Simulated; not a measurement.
## What other settings do to the phonons of SiPb (model cell, started as NiAs type)

Aim: a phonon run on SiPb (model cell, started as NiAs type) at the usual settings, then tests of other inputs against it.

Main program and level: unnamed code; DFT PBEsol, scalar-relativistic, plane waves, PAW.

The structure was built from a prototype and need not be the compound's stable phase.

## 1. The structure

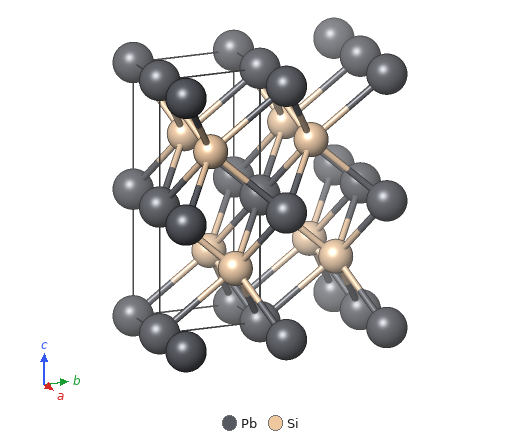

The starting structure, seen slightly off an axis (lead dark grey, silicon light orange). 2×2×1 cells are drawn. Bonds to atoms that aren't drawn are left out. Some periodic images of atoms are drawn too.

Coordinates:

```cif
data_structure
_symmetry_space_group_name_H-M 'P6_3/mmc'
_symmetry_Int_Tables_number 194
_cell_length_a 3.8850
_cell_length_b 3.8850
_cell_length_c 7.4254
_cell_angle_alpha 90.000
_cell_angle_beta 90.000
_cell_angle_gamma 120.000
_cell_volume 97.06
loop_
_atom_site_label
_atom_site_type_symbol
_atom_site_symmetry_multiplicity
_atom_site_Wyckoff_symbol
_atom_site_fract_x
_atom_site_fract_y
_atom_site_fract_z
_atom_site_occupancy
Pb1 Pb 2 a 0.00000 0.00000 0.00000 1
Si1 Si 2 c 0.33333 0.66667 0.25000 1
```

## 2. Modes at Γ

The cell comes from relaxations at this level that are not shown. The zone centre comes first: it holds the modes that light can see, as far as symmetry allows. No field response is asked, since the mesh shows no gap.

The input, input.yaml:

```yaml
crystal:
  lattice:
    - [3.8849729732, 0.0, 0.0]
    - [-1.9424864866, 3.3644852878, 0.0]
    - [0.0, 0.0, 7.425418006]
  atoms:
    - { symbol: Pb, position: [0.0, 0.0, 0.0] }
    - { symbol: Pb, position: [0.0, 0.0, 0.5] }
    - { symbol: Si, position: [0.3333333333, 0.6666666667, 0.25] }
    - { symbol: Si, position: [0.6666666667, 0.3333333333, 0.75] }
kpoints:
  mp_grid: { grid: [12, 12, 6] }
hamiltonian:
  xc: pbesol
scf:
  occupations: { method: methfessel_paxton, width: 0.15 }
output:
  eigenvalues: true
phonons:
  method: dfpt
```

The run is started by

```
> dft run input.yaml --threads 4 --pin off --max-ram 7168MiB --backend cpu --events-out ev --progress --plain --runs-dir out
```

Numbers of over 12 decimals in the logs are rounded to 6 here.

What it wrote:

```text
Engine: dft, aarch64-unknown-linux-gnu
Pseudopotentials: kind: paw
Pseudopotential: Pb, paw, valence charge 14, recommended cutoff 420 eV (normal), Pb.paw
Pseudopotential: Si, paw, valence charge 4, recommended cutoff 420 eV (normal), Si.paw
Functional definition: PBEsol
  exchange = pbesol_x
  correlation = pbesol_c
Crystal: 4 atoms, lattice volume = 97.057 Å³
Basis set: ecut = 420 eV, 1897 PW (Γ), exchange–correlation on 54×54×100 points (8 copies of the dense FFT grid, shifted against one another)
Bands: 22, of which v1, the nominal top of the filled ones, is band 18 counted from 1 (17 counted from 0)
Symmetry: 24 space group operations
k-points: 242 of 864 (irreducible under 2 space group operations, time reversal used)
Non-local potential: Pb, projectors of the file, l = 0: 2, l = 1: 2, l = 2: 2, l = 3: 2
Non-local potential: Si, projectors of the file, l = 0: 2, l = 1: 2, l = 2: 2
PAW form: soft (Blöchl's): semilocal exchange-correlation on the pseudo side does not see the compensation charge
PAW frozen core: Pb, regenerated for the run's functional, and the local potential with it (the file was generated under x = pbe(κ = 0.804, μ = 0.219515), c = pbe(β = 0.066725))
PAW frozen core: Si, regenerated for the run's functional, and the local potential with it (the file was generated under x = pbe(κ = 0.804, μ = 0.219515), c = pbe(β = 0.066725))
PAW one-centre angular grid: Pb, 590 points (default); XC on 64 Gauss nodes
PAW one-centre angular grid: Si, 110 points (default); XC on 64 Gauss nodes
Initial density: superposition of atomic densities (neutral atoms: chi_scale 0, normalization atom), corrected by the library's trained network
Initial wavefunctions: pseudopotential atomic-orbital guess
Functional: x = pbesol(κ = 0.804, μ = 0.123457), c = pbesol(β = 0.046)
SCF iter   1: F=—  HF=-24750.733896 eV  |F-HF|=—  |Δ(HF+E_count)|=         —  Δρ=2.75e-3  dr2=1.09e-2  ethr=1.77e-3  ⟨swp⟩=6.1  Hψ=26871  notcnv=0
preconditioner: auto → Kerker (q_TF=auto, 2.313 Å⁻¹)  [metal: Δε(μ)=0.023 eV  Ē_g=13.511 eV  σ=0.150 eV  W_gap=0.13  n_scr=22 (ndim 8)  ℏωp=22.6 eV  f_vac=0.000  D(μ)=2.41/eV (n_scr^D=22)]
SCF iter   2: F=—  HF=-24750.729539 eV  |F-HF|=—  |Δ(HF+E_count)|=   4.36e-3  S|Δr|=    0.00e0  Δρ=1.65e-3  dr2=3.99e-3  ethr=3.02e-5  ⟨swp⟩=2.2  Hψ=10437  notcnv=0  defer=3
SCF iter   3: F=—  HF=-24750.728404 eV  |F-HF|=—  |Δ(HF+E_count)|=   1.13e-3  S|Δr|=    0.00e0  Δρ=4.77e-4  dr2=1.69e-4  ethr=1.11e-5  ⟨swp⟩=2.3  Hψ=9359  notcnv=0  defer=3
SCF iter   4: F=—  HF=-24750.728372 eV  |F-HF|=—  |Δ(HF+E_count)|=   3.23e-5  S|Δr|=    0.00e0  Δρ=1.82e-4  dr2=3.22e-5  ethr=4.71e-7  ⟨swp⟩=2.8  Hψ=9895  notcnv=0  defer=3
SCF iter   5: F=—  HF=-24750.728369 eV  |F-HF|=—  |Δ(HF+E_count)|=   2.88e-6  S|Δr|=    0.00e0  Δρ=4.24e-5  dr2=2.02e-6  ethr=8.96e-8  ⟨swp⟩=3.0  Hψ=9919  notcnv=0  defer=3
SCF iter   6: F=—  HF=-24750.728366 eV  |F-HF|=—  |Δ(HF+E_count)|=   2.55e-6  S|Δr|=    0.00e0  Δρ=2.63e-5  dr2=5.95e-7  ethr=5.60e-9  ⟨swp⟩=1.8  Hψ=6037  notcnv=0  defer=3
SCF iter   7: F=—  HF=-24750.728366 eV  |F-HF|=—  |Δ(HF+E_count)|=   1.83e-7  S|Δr|=    0.00e0  Δρ=4.10e-6  dr2=1.79e-8  ethr=1.65e-9  ⟨swp⟩=2.2  Hψ=9121  notcnv=0  defer=3
SCF iter   8: F=—  HF=-24750.728366 eV  |F-HF|=—  |Δ(HF+E_count)|=   5.29e-9  S|Δr|=    0.00e0  Δρ=5.40e-7  dr2=2.36e-10  ethr=4.98e-11  ⟨swp⟩=2.0  Hψ=9647  notcnv=0  defer=3
SCF iter   9: F=—  HF=-24750.728366 eV  |F-HF|=—  |Δ(HF+E_count)|=  2.55e-11  S|Δr|=    0.00e0  Δρ=1.03e-7  dr2=1.44e-11  ethr=1.00e-12  ⟨swp⟩=3.0  Hψ=9915  notcnv=0  defer=3
SCF iter  10: F=-24750.728366 eV  HF=-24750.728366 eV  |F-HF|=3.64e-12  |Δ(HF+E_count)|=  3.64e-12  S|Δr|=    0.00e0  Δρ=1.74e-8  dr2=3.90e-13  ethr=1.00e-12  ⟨swp⟩=6.3  Hψ=23906  notcnv=0
SCF 1 converged in 10 iterations: F = -24750.728366 eV  dr2 = 3.90e-13
  greatest PAW one-centre occupation: 0.978 electrons in one spin orbital (limit 2), on the Pb atom at site 0 (counted from 0), in its partial waves of l = 2
DFPT response loops at Γ: preconditioner auto → Kerker (q_TF=auto, 2.313 Å⁻¹) (partly filled bands, converged f_vac=0.000); β = 1.00, the filter's whole step (`scf.mixing.beta` (0.50) is not read by the response loops under this deck's `scf.mixing.preconditioner`; to damp them name `kerker` or `kerker_dos`, under which they read `scf.mixing.beta`, and type it under 1.00, their step now; both keys bind the ground state too); Broyden in place of MSR1
SCF converged after 10 iterations
Stability not checked: this state was not tested for a lower state beside it, because cold or Methfessel-Paxton smearing, or corrected tetrahedra, fill the levels in a way that the test cannot read (fill_not_monotonic; see scf.lower_state_search)
Free energy (F): -24750.728366 eV
Harris-Foulkes:  -24750.728366 eV  (|F-HF|=3.64e-12)
Internal energy: -24750.727474 eV  (E = F + TS)
E sigma→0 (E₀):  -24750.728143 eV
Entropy (-TS):   -0.000892 eV (-0.223 meV/atom)
Fermi energy:    9.380290 eV
Step filling:    the computed levels leave a gap of 0.0000 eV = 0.0 smearing widths at the electron count; against every level under it full and every level over it empty, smearing changes F+E_penalty+E_count by +0.250 meV and its σ→0 estimate by +0.473 meV
--- Per-component energies (eV) ---
  E_band       = -75.793416
  E_kinetic    = 657.167803
  E_local      = -2349.655558  (includes V_loc(G=0)·N_el)
  E_nonlocal   = 756.488539
  E_hartree    = 949.341980
  E_xc         = -545.613428
  E_vxc        = -357.028877  (∫ρ·V_xc dr)
  E_paw        = -21512.107179  (= ΣΔE_a)
  E_vpaw       = -681.449384  (= ΣTr[D̂ρ^β])
  E_aug_tail   = 0.000112  (compensation charges beyond the density's cutoff)
  E_ewald      = -2706.537099
  E_core_change = 0.187355  (= ΣΔE_core)
  E_smearing   = -0.000892  (= −TS)
  E_closure    = 0.000000  (closes the sum)
  Σ components = -24750.728366   (vs F -24750.728366, Δ=0.00e0)
--- Band table (eV; the first three rows and the last of 242) ---
  k-point 0: bands = [... 14 lower, 8.0951, 9.9542, 9.9542, 11.1671, 11.1671, 12.4801, 13.4520, 13.4520]
  k-point 1: bands = [... 14 lower, 9.2095, 10.0239, 10.0239, 11.0755, 11.0755, 12.3555, 13.4034, 13.4034]
  k-point 2: bands = [... 14 lower, 10.2223, 10.2223, 10.3760, 10.8299, 10.8299, 11.9637, 13.3496, 13.3496]
  k-point 241: bands = [... 14 lower, 6.0217, 6.0217, 7.3163, 7.3163, 10.0754, 10.0754, 11.2178, 11.2178]
--- Phonons (Γ-DFPT): 4 representative perturbations + reference, on 242 of 864 k-points (Σ response iterations 12) ---
  k mesh reduced under 2 symmetry operations, with k and −k counted as one. Each operation leaves every solved perturbation unchanged. A smaller set is not used because it would not reduce the number of displacements times k-points to solve
  ASR residual: 4.240e-5 → 0.000e0 eV/Å²; symmetrization residual: 5.886e-6 eV/Å²
  ASR residual per site (eV/Å²): 4.24e-5 4.24e-5 1.09e-5 1.09e-5
  Γ frequencies (cm⁻¹): 0.00 0.00 0.00 54.31 54.31 80.78 163.50 163.50 172.29 172.29 187.38 196.26
  non-analytic LO–TO correction: not included (Born effective charges unavailable; polar crystals: no LO–TO splitting at Γ)
```

The job ended after 74 s (4 threads of Arm Neoverse V1, shared host; peak memory 2 GiB; 4.6 min of CPU time).

This step gave:

```
volume per atom                                         : 24.26 Å³
gap on the k-mesh                                       : 0 eV
sum-rule residual before enforcement                    : 4.24e-5 eV/Å²
point group                                             : 6/mmm
highest optical mode at the zone centre (no LO-TO term) : 196.3 cm⁻¹
lowest optical zone-centre mode                         : 54.31 cm⁻¹
```

Patterns of degenerate modes are one choice out of their space. Modes at Γ, with each element's share of the kinetic energy:

| mode | frequency (cm⁻¹) | symmetry | Pb % | Si % |
| --- | --- | --- | --- | --- |
| 1 | 0.0 | acoustic | 88 | 12 |
| 2 | 0.0 | acoustic | 88 | 12 |
| 3 | 0.0 | acoustic | 88 | 12 |
| 4 | 54.3 | E2u | 100 | 0 |
| 5 | 54.3 | E2u | 100 | 0 |
| 6 | 80.8 | B2u | 100 | 0 |
| 7 | 163.5 | E2g | 0 | 100 |
| 8 | 163.5 | E2g | 0 | 100 |
| 9 | 172.3 | E1u | 12 | 88 |
| 10 | 172.3 | E1u | 12 | 88 |
| 11 | 187.4 | B1g | 0 | 100 |
| 12 | 196.3 | A2u | 12 | 88 |

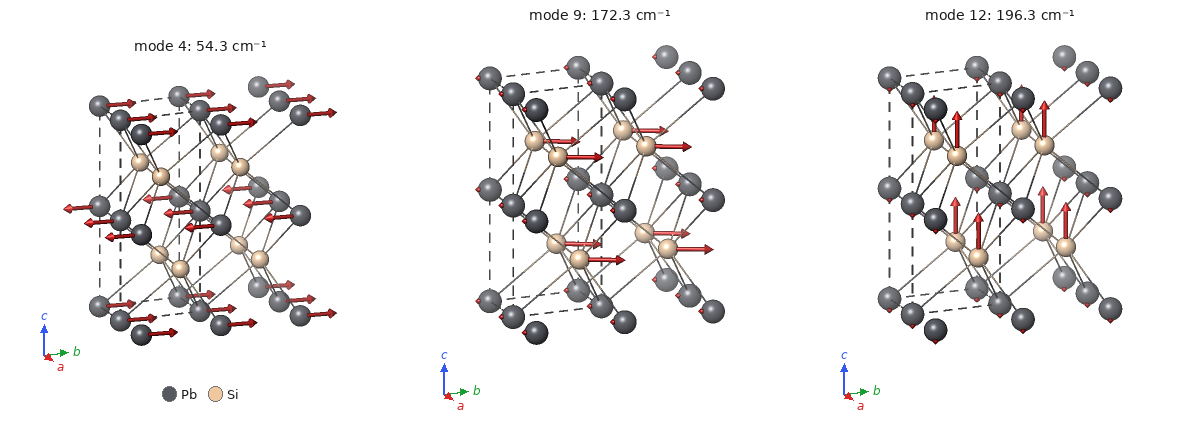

Displacement patterns of modes 4, 9 and 12 at Γ; arrows are exaggerated. Bonds to atoms that aren't drawn are left out. 2×2×1 cells are drawn. Some periodic images of atoms are drawn too.

Before it was imposed, the acoustic sum rule was missed by 4.2e-5 eV/Å². Small misses are needed for a sound result but don't prove that mesh and cutoff are converged. The lowest optical mode is real, 54.3 cm⁻¹.

## 3. The dispersion

The mesh has a single point along some directions, so zone-edge points there are not solved. Linear response on a 2×2×1 q mesh gives force constants as far as a supercell of that size would.

input.yaml, as its differences from that of step 2:

```diff
@@ -20 +20,9 @@
   method: dfpt
+  qmesh: [2, 2, 1]
+  temperatures: { t_max: 1000, t_step: 50 }
+  qpath:
+    path:
+      - [[0.0, 0.0, 0.0], [0.5, 0.0, 0.0], [0.33333333, 0.33333333, 0.0], [0.0, 0.0, 0.0], [0.0, 0.0, 0.5], [0.5, 0.0, 0.5], [0.33333333, 0.33333333, 0.5], [0.0, 0.0, 0.5]]
+      - [[0.5, 0.0, 0.5], [0.5, 0.0, 0.0]]
+      - [[0.33333333, 0.33333333, 0.5], [0.33333333, 0.33333333, 0.0]]
+    npoints: 10
```

What it wrote:

```text
[...]
Crystal: 4 atoms, lattice volume = 97.057 Å³
Basis set: ecut = 420 eV, 1897 PW (Γ), exchange–correlation on 54×54×100 points (8 copies of the dense FFT grid, shifted against one another)
Bands: 22, of which v1, the nominal top of the filled ones, is band 18 counted from 1 (17 counted from 0)
Symmetry: 24 space group operations
k-points: 76 of 864
[...]
SCF iter   1: F=—  HF=-24750.734153 eV  |F-HF|=—  |Δ(HF+E_count)|=         —  Δρ=2.74e-3  dr2=1.09e-2  ethr=1.77e-3  ⟨swp⟩=6.1  Hψ=8438  notcnv=0
[...]
SCF iter  10: F=-24750.728366 eV  HF=-24750.728366 eV  |F-HF|=0.00e0  |Δ(HF+E_count)|=    0.00e0  S|Δr|=    0.00e0  Δρ=1.82e-8  dr2=4.26e-13  ethr=1.00e-12  ⟨swp⟩=6.5  Hψ=7705  notcnv=0
SCF 1 converged in 10 iterations: F = -24750.728366 eV  dr2 = 4.26e-13
[...]
phonons: the bands overlap, so this run is a metal and interpolates without the dipole-dipole term. If the crystal is really an insulator or semiconductor, its LO-TO splitting is missing
NSCF: frozen V_eff on 76 k-points
[...]
DFPT response loops at q = (0, 0, 0) (fractional): preconditioner auto → Kerker (q_TF=auto, 2.313 Å⁻¹) (partly filled bands, converged f_vac=0.000); β = 1.00, the filter's whole step (`scf.mixing.beta` (0.50) is not read by the response loops under this deck's `scf.mixing.preconditioner`; to damp them name `kerker` or `kerker_dos`, under which they read `scf.mixing.beta`, and type it under 1.00, their step now; both keys bind the ground state too); Broyden in place of MSR1
[...]
SCF converged after 10 iterations
[...]
Free energy (F): -24750.728366 eV
[...]
Internal energy: -24750.727474 eV  (E = F + TS)
E sigma→0 (E₀):  -24750.728143 eV
Entropy (-TS):   -0.000892 eV (-0.223 meV/atom)
Fermi energy:    9.380290 eV
[...]
--- Band table (eV; the first three rows and the last of 76) ---
  k-point 0: bands = [... 14 lower, 8.0951, 9.9542, 9.9542, 11.1671, 11.1671, 12.4801, 13.4520, 13.4520]
  k-point 1: bands = [... 14 lower, 9.2095, 10.0239, 10.0239, 11.0755, 11.0755, 12.3555, 13.4034, 13.4034]
  k-point 2: bands = [... 14 lower, 10.2223, 10.2223, 10.3760, 10.8299, 10.8299, 11.9637, 13.3496, 13.3496]
  k-point 75: bands = [... 14 lower, 5.3687, 5.3687, 8.0579, 8.0579, 9.3882, 9.3882, 10.3571, 10.3571]
--- Phonons (Γ-DFPT): 4 representative perturbations + reference (Σ response iterations 12) ---
  ASR residual: 4.866e-5 → 0.000e0 eV/Å²; symmetrization residual: 4.475e-6 eV/Å²
  ASR residual per site (eV/Å²): 4.87e-5 4.87e-5 1.78e-5 1.78e-5
[...]
--- Phonons (arbitrary-q DFPT): 2 irreducible q on the 2×2×1 mesh ---
  q = [0.0000, 0.0000, 0.0000] (star 1, of the zone-centre solve; hermiticity 2.11e-6, symmetrization 1.18e-11): -0.00 -0.00 0.00 54.31 54.31 80.78 163.50 163.50 172.29 172.29 187.38 196.26
  q = [0.0000, -0.5000, 0.0000] (star 3, 6 solved perturbations in 1242 linear systems a pass and spin channel, the states on 242 of 864 k-point pairs; hermiticity 1.12e-6, symmetrization 1.41e-13): 17.85 25.15 37.24 68.01 68.47 84.04 169.49 172.18 177.56 178.73 184.62 218.29
  sum rule: each row above includes the acoustic sum rule's correction from the zone centre's row sums; it moved no ω² by more than (0.42 cm⁻¹)²
  mesh force constants: q→R imaginary residual 2.14e-17; ASR residual 4.866e-5 → 0.000e0 eV/Å²; symmetrization residual 3.997e-15 eV/Å²
  interpolated dispersion: 93 rows × 12 modes
  density of states and harmonic sums: on the 18×18×9 q-mesh, interpolated from the force constants of a 2×2×1 supercell (no non-analytic term)
  largest difference from the sums on the solved wave vectors: F 1.74e-1 eV, S 2.38e-4 and C_V 6.45e-5 eV/K
  zero-point energy: 0.086117 eV/cell   skipped modes (ω ≤ 0): 3   left out of the sums: 8.57e-5 of the cell's modes: C_V's classical limit lies that fraction below 3 k_B per atom; for a crystal, a wire or a layer, F and S can be off by more, and a phonons.interpolated_qmesh denser along its periods is the remedy for the sampling
```

Elapsed: 2.1 min, on 4 threads; peak memory 1.5 GiB; 8.1 min of CPU time.

Numbers from this step:

```yaml
sum_rule_residual_before_enforcement: 4.87e-5 eV/Å²
lowest_mode_on_the_q_mesh_acoustic_modes_at_gamma_apart: 17.85 cm⁻¹
highest_frequency_at_a_solved_wavevector_no_lo_to_term_at_gamma: 218.3 cm⁻¹
```

Frequencies (cm⁻¹) solved at each irreducible wavevector; negative means imaginary. Frequencies by wavevector, by row:

| q in reciprocal lattice units | star | mode 1 | mode 2 | mode 3 | mode 4 | mode 10 | mode 11 | mode 12 |
| --- | --- | --- | --- | --- | --- | --- | --- | --- |
| 0 0 0 | 1 | 0 | 0 | 0 | 54.3 | 172.3 | 187.4 | 196.3 |
| 0 -0.5 0 | 3 | 17.9 | 25.1 | 37.2 | 68 | 178.7 | 184.6 | 218.3 |

Symmetry leaves 2 wavevectors to solve. The lowest mode among them, the acoustic zeros apart, lies at q = (0, -0.5, 0) and is real, 17.9 cm⁻¹.

## 4. Test: finite displacements in a 5×5×5 supercell

The change under test: finite displacements in a 5×5×5 supercell. Against the base run the input also has a cap on SCF iterations.

input.yaml, as its differences from that of step 3:

```diff
@@ -16,2 +16,3 @@
   occupations: { method: methfessel_paxton, width: 0.15 }
+  max_iter: 60
 output:
@@ -19,4 +20,4 @@
 phonons:
-  method: dfpt
-  qmesh: [2, 2, 1]
+  method: fd
+  supercell: [5, 5, 5]
   temperatures: { t_max: 1000, t_step: 50 }
```

What it wrote:

```text
Error: 3 input errors — fix all and re-run
  1. invalid value for `phonons.supercell`: axis 0: the count 5 must divide kpoints.mp_grid.grid dimension 12 — the displaced supercells solve the k-mesh folded onto them, whose points must be the deck's own; the next dimension that the batch's repeats divide is 15
  2. invalid value for `phonons.supercell`: axis 1: the count 5 must divide kpoints.mp_grid.grid dimension 12 — the displaced supercells solve the k-mesh folded onto them, whose points must be the deck's own; the next dimension that the batch's repeats divide is 15
  3. invalid value for `phonons.supercell`: axis 2: the count 5 must divide kpoints.mp_grid.grid dimension 6 — the displaced supercells solve the k-mesh folded onto them, whose points must be the deck's own; the next dimension that the batch's repeats divide is 10
```

Run time: 0.01 s. Hardware: 4 threads; peak memory 0.14 GiB.

The program refused the input before any cycle.

The program's message: “Error: 3 input errors — fix all and re-run
  1. invalid value for `phonons.supercell`: axis 0: the count 5 must divide kpoints.mp_grid.grid dimension 12 — the displaced supercells solve the k-mesh fol …”

The fault put into the input: a supercell that doesn't divide the k mesh.

(Continued in part 2 of 2.)

[Logs are printed without paths, hosts, clocks, repeated set-up lines and the standing remarks that a program may print on its own settings, such as how far it seeks lower states.]

[Hosts, paths, dates, database ids (printed as entryN), source tags and the programs' standing remarks are cut or masked in the printed files.]
